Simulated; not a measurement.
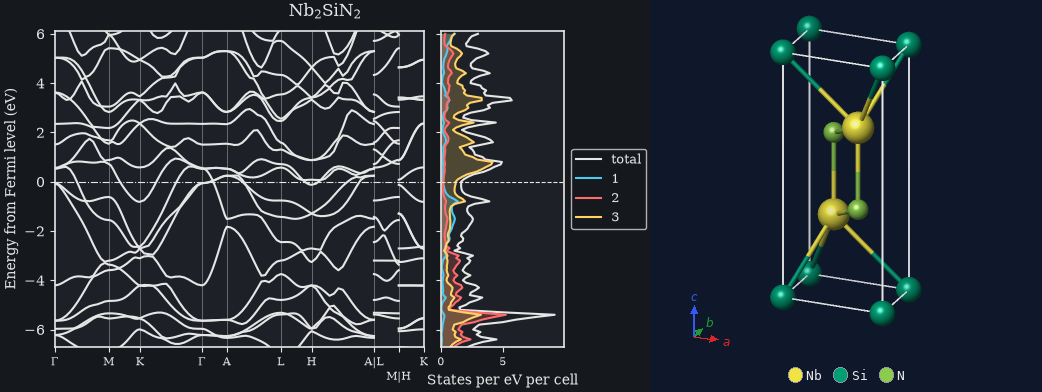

Band structure and density of states, beside the structure. Energies are counted from the Fermi level. The partial curves are projected on Löwdin-orthogonalised atomic shells.

System: Nb₂SiN₂, space group P-3m1 (No. 164), 5 atoms in the cell.

DFT PBE, scalar-relativistic, plane waves, PAW, no spin polarisation, 12×12×6 k mesh, 420 eV cutoff.

### Assign each number in the legend. The candidates: N 2p, Nb 4d, Si 3p.

1 is Si 3p; 2 is N 2p; 3 is Nb 4d.

### Metal, semiconductor or insulator?

A metal: bands cross the Fermi level along this path.

The structure is an invented one, so it need not be a known or stable phase.

Cost: a run of the PBE single point behind this (5 atoms in its input) took 61 s of wall time on one thread of Arm Neoverse V2, with a peak memory of 0.5 GiB. The host was shared, and the program was a development build.
